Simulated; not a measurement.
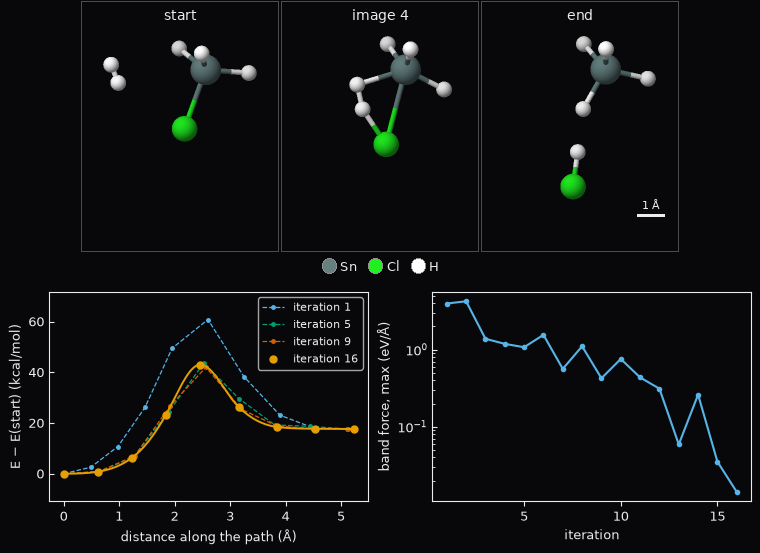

A search for the minimum-energy path of SnH$_{5}$Cl, made up at the start of SnH3Cl and H$_{2}$ by the nudged elastic band. Images are numbered from 0 (start) to 8 (end). The plot follows the band through its iterations. The picture is a ball-and-stick view, seen at a tilt.

Computed with RKS PBE-D4/def2-mTZVP. Run with 7 movable images; climbing image; force threshold 0.03 eV/Å; iteration limit 60; starting path through a guess of the saddle point.

Did the band converge, and can the barrier be trusted?

Answer. The run is converged, with reservations. The band converged in 16 iterations. The largest component of the band force went from 4 to 0.014 eV/Å. The climbing image converged on the top of the path. Its vibrational analysis gives 2 imaginary modes over 30i cm⁻¹, so it isn't confirmed as a transition state. The first iteration put the highest image at 60.8 kcal/mol. Forward barrier 43.0 kcal/mol, backward barrier 25.3 kcal/mol, with image 4 at the top; the reaction energy is +17.6 kcal/mol.

Limits of the set-up: the start holds two separate molecules, 3.2 Å apart at their closest, whose relative position is a soft coordinate.

Wall-clock times: PBE-D4/def2-mTZVP vibrational analysis, 23 s; PBE-D4/def2-mTZVP path search (7 atoms), 2.5 min. They ran on one thread of AMD EPYC 7R43 (Zen 3). The times give a sense of scale, and aren't a controlled comparison. The hosts were shared, so the times are rough. The program was a development build.
